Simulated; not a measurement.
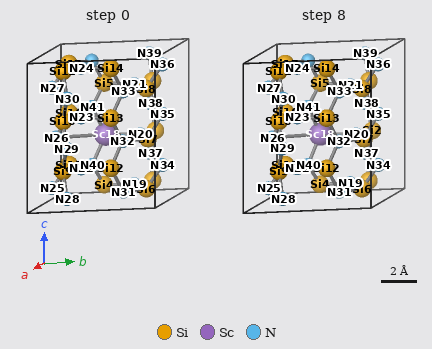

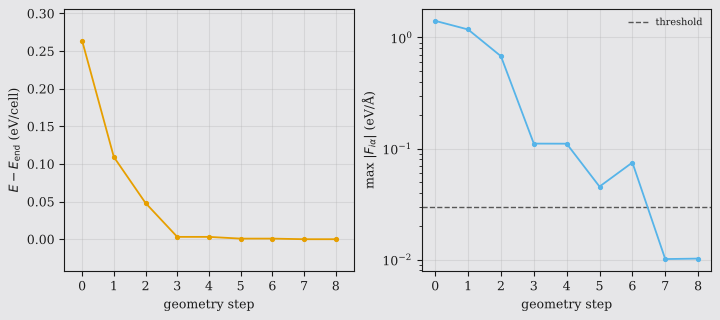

First and last geometry of a relaxation of a defect cell of composition Si₁₇ScN₂₄, with the history of the run. The picture is a ball-and-stick view of the cell of the calculation, seen slightly off an axis.

Computed with an electronic-structure code, DFT, HSE06, PAW, plane waves.

Input
```yaml
crystal:
  lattice:
    - [7.624715, 0.000000, 0.000000]
    - [-3.812357, 6.603197, 0.000000]
    - [0.000000, 0.000000, 8.731299]
  atoms:
    - { symbol: Si, position: [0.168173, 0.761973, 0.084312] }
    - { symbol: Si, position: [0.168556, 0.784104, 0.417051] }
    - { symbol: Si, position: [0.168278, 0.761584, 0.750001] }
    - { symbol: Si, position: [0.229092, 0.399039, 0.077099] }
    - { symbol: Si, position: [0.228767, 0.399299, 0.756006] }
    - { symbol: Si, position: [0.591696, 0.825317, 0.082731] }
    - { symbol: Si, position: [0.598671, 0.839558, 0.416555] }
    - { symbol: Si, position: [0.590313, 0.824680, 0.751252] }
    - { symbol: Si, position: [0.829709, 0.234050, 0.249952] }
    - { symbol: Si, position: [0.829307, 0.234407, 0.583409] }
    - { symbol: Si, position: [0.824201, 0.231699, 0.916821] }
    - { symbol: Si, position: [0.760729, 0.591222, 0.249133] }
    - { symbol: Si, position: [0.760802, 0.591412, 0.584646] }
    - { symbol: Si, position: [0.763918, 0.591980, 0.917011] }
    - { symbol: Si, position: [0.412616, 0.172864, 0.242760] }
    - { symbol: Si, position: [0.412915, 0.172741, 0.590033] }
    - { symbol: Si, position: [0.403645, 0.167668, 0.916929] }
    - { symbol: Sc, position: [0.258381, 0.417802, 0.416362], spin: 1 }
    - { symbol: N, position: [0.329054, 0.660429, 0.083312] }
    - { symbol: N, position: [0.343225, 0.710903, 0.416326] }
    - { symbol: N, position: [0.328442, 0.660334, 0.751047] }
    - { symbol: N, position: [0.670807, 0.334214, 0.246032] }
    - { symbol: N, position: [0.670587, 0.334566, 0.586817] }
    - { symbol: N, position: [0.663721, 0.331787, 0.917140] }
    - { symbol: N, position: [0.336768, 0.020039, 0.081113] }
    - { symbol: N, position: [0.323063, 0.047289, 0.416337] }
    - { symbol: N, position: [0.337324, 0.020335, 0.752208] }
    - { symbol: N, position: [0.970134, 0.302482, 0.081576] }
    - { symbol: N, position: [0.957528, 0.293627, 0.416888] }
    - { symbol: N, position: [0.969512, 0.302064, 0.751800] }
    - { symbol: N, position: [0.696511, 0.669329, 0.082136] }
    - { symbol: N, position: [0.680168, 0.659328, 0.416943] }
    - { symbol: N, position: [0.695615, 0.668828, 0.751807] }
    - { symbol: N, position: [0.675402, 0.972260, 0.245923] }
    - { symbol: N, position: [0.674262, 0.971839, 0.587550] }
    - { symbol: N, position: [0.667435, 0.968728, 0.916812] }
    - { symbol: N, position: [0.023721, 0.706795, 0.250791] }
    - { symbol: N, position: [0.023743, 0.707255, 0.583528] }
    - { symbol: N, position: [0.025235, 0.696700, 0.917088] }
    - { symbol: N, position: [0.318500, 0.328071, 0.222674] }
    - { symbol: N, position: [0.316930, 0.326630, 0.609940] }
    - { symbol: N, position: [0.293329, 0.318409, 0.916456] }
  symmetry: { detect: false }
kpoints:
  mp_grid: { grid: [1, 1, 1], shift: [0.25, 0.25, 0.25] }
hamiltonian:
  xc: hse06
magnetization:
  spin_polarized: true
scf:
  occupations: { method: fermi_dirac, width: 0.01 }
relax:
  f_tol: 0.03
  max_steps: 80
  escape_saddle: false
  adjacent_minimum: "off"
output:
  forces: true
  eigenvalues: true
  populations: true
  eigenstates: { kpoints: [[0.25, 0.25, 0.25]], e_range: [-6.0, 6.0], localisation: true }
```

Launched with:
```bash
dft run in.yaml --threads 8 --pin off --max-ram 118750MiB --runs-dir r --events-out ev --progress --plain --backend cuda --devices 0, --max-vram 170GiB
```

**Did the run converge, and what did it change?**

It converged. After 8 geometry steps the energy has fallen by 0.264 eV per cell of the calculation. Largest force component: 1.4 eV/Å at the start, 0.01 eV/Å at the end. Sc18 moves most: 0.093 Å roughly along [−1 −1 0]. Largest moves by element: Sc 0.093 Å, Si 0.070 Å, N 0.065 Å. The lattice vectors keep their values. Some distances before and after: Sc18–N32 2.795 → 2.927 Å, Sc18–N20 1.992 → 2.061 Å, Si2–N20 1.682 → 1.743 Å, Si7–N20 1.687 → 1.746 Å. Bond angles that change, for instance: N20–Si7–N34 107.1° → 103.9°, N19–Si6–N34 112.5° → 109.5°, N21–Si3–N38 113.5° → 110.6°.

| step | E − E(0), meV/atom | largest force component, eV/Å |
| --- | --- | --- |
| 0 | 0.00 | 1.4115 |
| 1 | -3.68 | 1.1806 |
| 2 | -5.14 | 0.6781 |
| 3 | -6.21 | 0.1107 |
| 4 | -6.21 | 0.1105 |
| 5 | -6.26 | 0.0454 |
| 6 | -6.26 | 0.0748 |
| 7 | -6.28 | 0.0101 |
| 8 | -6.28 | 0.0102 |

Limits of the set-up: the periodic images lie only 7.6 Å apart, so the values are limited by the cell's size.

Cost: the HSE06 relaxation behind this (42 atoms in its input) needed 17 s of wall time on one NVIDIA GB200 GPU, with 8 threads of Arm Neoverse V2. The host was shared, and the program was a development build.
